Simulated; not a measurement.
CH$_{4}$Cl$_{2}$SSi: single-point calculation

System: CH$_{4}$Cl$_{2}$SSi, SMILES CS.Cl[Si]Cl.
Method: HF/6-311+G**, RHF.

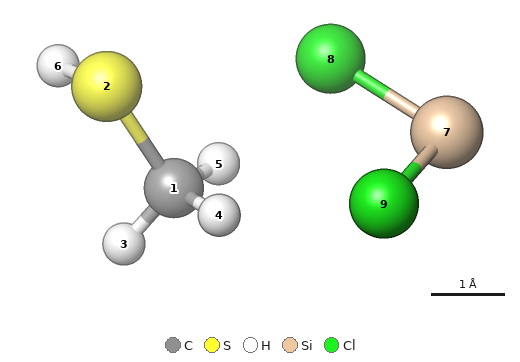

Figure 1. The structure as given in the input (ball-and-stick view, seen at an oblique angle; atoms are numbered from 1 in the order of the input).

Input file
```yaml
crystal:
  periodic: [false, false, false]
  atoms:
    - symbol: C
      position_ang: [-0.147600, -0.292240, -0.383640]
    - symbol: S
      position_ang: [0.566370, 0.045410, 1.257020]
    - symbol: H
      position_ang: [-1.177690, 0.050770, -0.412920]
    - symbol: H
      position_ang: [-0.111630, -1.368700, -0.517730]
    - symbol: H
      position_ang: [0.446400, 0.196670, -1.149940]
    - symbol: H
      position_ang: [0.424140, 1.368100, 1.207200]
    - symbol: Si
      position_ang: [2.566480, -3.553360, -1.496030]
    - symbol: Cl
      position_ang: [2.554820, -1.830900, -0.380890]
    - symbol: Cl
      position_ang: [1.307970, -4.744010, -0.396130]
basis:
  gaussian:
    orbitals: 6-311+G_st__st_.json
hamiltonian:
  xc: hf
```

Machine: 1 thread of Intel Xeon @ 2.70GHz, 189 GiB of memory available, shared host.

Launched with:
```bash
dft run run.yaml --threads 1 --pin off --max-ram 2610MiB --events-out events.jsonl --progress --plain --runs-dir runs
```

Log
```
Functional definition: HF
  name "HF"
  exchange = exact_x
  correlation = 0
1645 factors; their error is unknown
mean field evaluation 1: about -44780.6751 eV, gradient 2.5e1 eV
mean field evaluation 2: about -44782.4842 eV, gradient 1.1e1 eV
mean field evaluation 4: about -44782.8436 eV, gradient 5.8e-1 eV
mean field evaluation 8: about -44783.0253 eV, gradient 4.9e-1 eV
mean field -44783.02538932 eV, -1645.7458280325 hartree, gradient 1.3e-5 eV, S^2 0.000000; 0 other end points of the search recorded, 0 dependent functions left out
reference -44783.02538932 eV, -1645.7458280325 hartree; 37, 37 occupied and 133, 133 virtual orbitals, 1645 factors
Total energy: -44783.02538932 eV, -1645.7458280325 hartree
```

Summary

- outcome: converged
- total energy: −1645.745828 hartree
- basis functions: 170
- SCF solution under orbital rotations: stable
- wall time: 4.2 s
- peak memory: 0.4 GiB
